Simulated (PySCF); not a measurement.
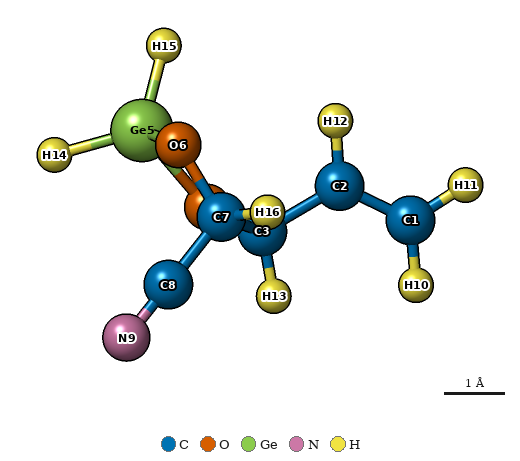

*The input geometry (ball-and-stick view, seen at a tilt; atoms are numbered from 1 in the order of the input). Sticks mark near contacts.*

**C$_{5}$H$_{7}$GeNO$_{2}$: NMR shielding calculation**

- system: C$_{5}$H$_{7}$GeNO$_{2}$
- method: GIAO PBE0/pcSseg-1 NMR shielding, non-relativistic, gas phase (PySCF 2.14.0)

The geometry comes from this level: PBE0-D3(BJ)/ma-def2-SVP. Figures and captions count atoms from 1; the log counts them from 0 in places.

## Input
```
{"job": {"kind": "nmr", "xc": "PBE0", "basis": "pcSseg-1", "pop": false}, "charge": 0, "multiplicity": 1}
C      2.628157    -0.412025    -0.713880
C      1.536994     0.072032    -0.121149
C      0.148384    -0.102651    -0.659363
O     -0.458697     1.141857    -0.942271
Ge    -1.429583     1.702608     0.458679
O     -1.244665     0.111098     1.299029
C     -0.761465    -0.830869     0.380817
C     -1.874473    -1.519750    -0.300861
N     -2.750880    -2.049566    -0.838822
H      2.566427    -0.968910    -1.654282
H      3.623332    -0.268625    -0.286215
H      1.622035     0.633201     0.817806
H      0.180140    -0.688882    -1.592199
H     -2.864199     2.004908     0.019469
H     -0.748361     2.785650     1.301182
H     -0.174562    -1.591941     0.921545
```

The first line tells a small driver script what to run in PySCF; the rest is the geometry in Å.

Machine: 1 CPU thread, shared host.

Launched with:
```bash
OMP_NUM_THREADS=1 python <driver script> task.json out
```

## Log
```
coarse grid: 66104 points
cycle   1  E = -2475.6978244388  dE =  7.032e-01  |g| = 1.336e+00  |ddm| = 3.919e+00
cycle   2  E = -2475.2109751088  dE =  4.868e-01  |g| = 2.076e+00  |ddm| = 2.338e+00
cycle   3  E = -2475.9118190444  dE = -7.008e-01  |g| = 3.659e-01  |ddm| = 1.733e+00
cycle   4  E = -2475.9325935735  dE = -2.077e-02  |g| = 1.662e-01  |ddm| = 3.082e-01
cycle   5  E = -2475.9374632125  dE = -4.870e-03  |g| = 5.960e-02  |ddm| = 1.436e-01
cycle   6  E = -2475.9381060031  dE = -6.428e-04  |g| = 6.288e-03  |ddm| = 4.517e-02
cycle   7  E = -2475.9381102586  dE = -4.255e-06  |g| = 3.504e-03  |ddm| = 7.133e-03
cycle   8  E = -2475.9381126034  dE = -2.345e-06  |g| = 8.930e-04  |ddm| = 3.119e-03
final grid: 140096 points
cycle   9  E = -2475.9381342497  dE =  1.695e-07  |g| = 1.459e-03  |ddm| = 3.539e-03
cycle  10  E = -2475.9381332110  dE =  1.039e-06  |g| = 2.709e-03  |ddm| = 3.071e-03
cycle  11  E = -2475.9381346599  dE = -1.449e-06  |g| = 1.937e-04  |ddm| = 2.022e-03
cycle  12  E = -2475.9381346669  dE = -6.988e-09  |g| = 6.574e-05  |ddm| = 1.595e-04
cycle  13  E = -2475.9381346678  dE = -8.895e-10  |g| = 9.962e-06  |ddm| = 5.183e-05
```

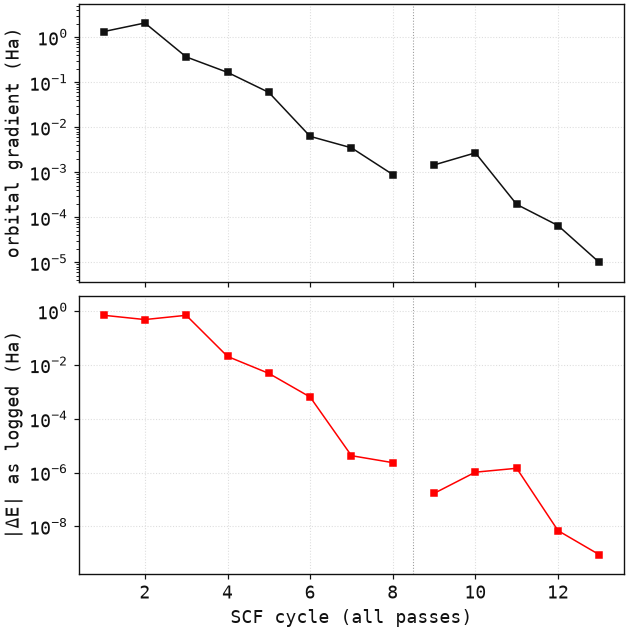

*Convergence of the self-consistent field: orbital gradient and size of the energy change against the SCF cycle. The dotted line marks the change from a coarse to the final integration grid.*

The first 8 cycles use a coarse grid, the final grid takes over at cycle 9, and the field converges after 13 cycles in all.

```
converged SCF energy = -2475.9381346678

GIAO shielding tensors (ppm)
atom      isotropic    diamagn.    paramagn.     s11        s22        s33       span
  0 C       58.172     253.657    -195.485    -54.811     71.143    158.185    212.996
  1 C       38.975     256.153    -217.178    -87.552     50.174    154.303    241.855
  2 C       98.863     243.944    -145.081     83.234     92.928    120.426     37.192
  3 O      272.329     401.317    -128.987    224.074    273.905    319.010     94.936
  4 Ge    1267.901    2757.044   -1489.143   1208.950   1224.671   1370.082    161.132
  5 O      286.760     399.677    -112.917    249.922    281.287    329.072     79.150
  6 C      113.791     245.633    -131.843     90.534    111.075    139.763     49.229
  7 C       59.850     260.890    -201.040    -61.879    -53.237    294.665    356.544
  8 N      -43.589     339.359    -382.948   -215.408   -193.083    277.725    493.133
  9 H       25.697      30.373      -4.676     21.782     25.001     30.309      8.527
 10 H       25.777      28.059      -2.281     22.921     24.578     29.833      6.912
 11 H       25.241      31.671      -6.430     21.417     23.215     31.092      9.674
 12 H       26.840      32.352      -5.512     24.155     25.290     31.075      6.919
 13 H       25.299      27.368      -2.069     19.045     19.624     37.226     18.181
 14 H       25.408      27.611      -2.203     19.037     19.709     37.476     18.439
 15 H       26.972      29.080      -2.109     24.123     25.538     31.254      7.131
```

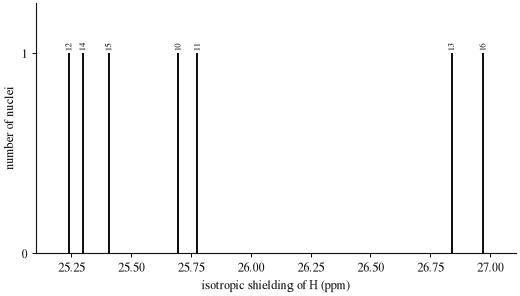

*Isotropic shieldings of the hydrogen nuclei in this fixed geometry, labelled by atom number; shielding grows to the right, so chemical shift grows to the left.*

The least shielded is H12 (25.2 ppm), the most shielded H16 (27.0 ppm).

## Key numbers

```csv
quantity,value
outcome,converged
total energy,−2475.938135 hartree
HOMO,−8.08 eV
LUMO,−0.68 eV
dipole moment,3.95 D
"isotropic shielding, C",39.0 to 113.8 ppm
"isotropic shielding, O",272.3 to 286.8 ppm
"isotropic shielding, Ge",1267.9 ppm
"isotropic shielding, N",−43.6 ppm
"isotropic shielding, H",25.2 to 27.0 ppm
wall time,34 s
peak memory,1.2 GiB
```

## Notes

Spin–orbit coupling is left out, which matters for the heavy atoms.

Hardware: one thread of Arm Neoverse V1. The machine was shared with other jobs.
